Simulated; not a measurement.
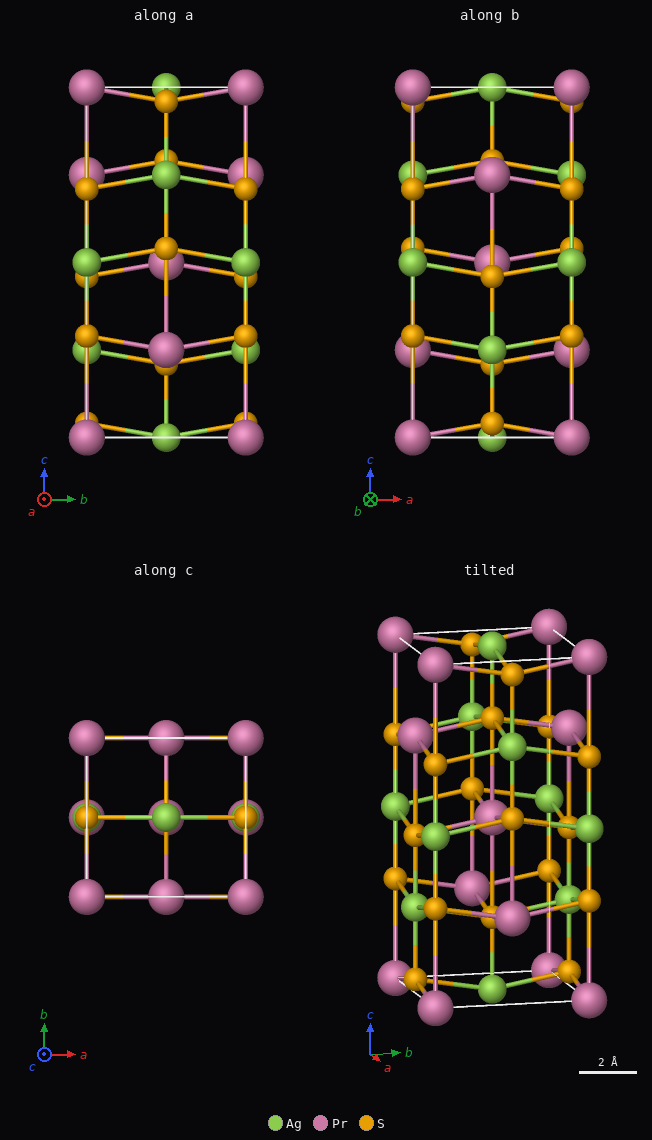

Shown here is a ball-and-stick view of the crystal, taken along the a axis, along the b axis, along the c axis and slightly off an axis. Atoms at the boundary of the conventional unit cell (the box) are drawn once for each face, edge or corner they touch.

Lattice parameters: a = 5.578 Å, b = 5.578 Å, c = 12.293 Å, α = 90.00°, β = 90.00°, γ = 90.00°.

Q: Convert the drawing into a table of Wyckoff sites, with free fractional coordinates to two decimals.

A: Space group I4_1/amd:1 (No. 141).
```json
{"atom": "Ag", "site": "4b", "x": "0.50", "y": "0.50", "z": "0.00"}
{"atom": "Pr", "site": "4a", "x": "0.00", "y": "0.00", "z": "0.00"}
{"atom": "S", "site": "8e", "x": "0.00", "y": "0.00", "z": "0.29"}
```

The picture shows a generated cell, made by putting these elements into a known structure type (the compound may or may not exist in this form); the geometry isn't optimised. An electronic-structure calculation with the program was run on it.

The run behind this (8 atoms in its input) took 3.3 min (wall time) on one thread (processor not recorded). The program was a development build.
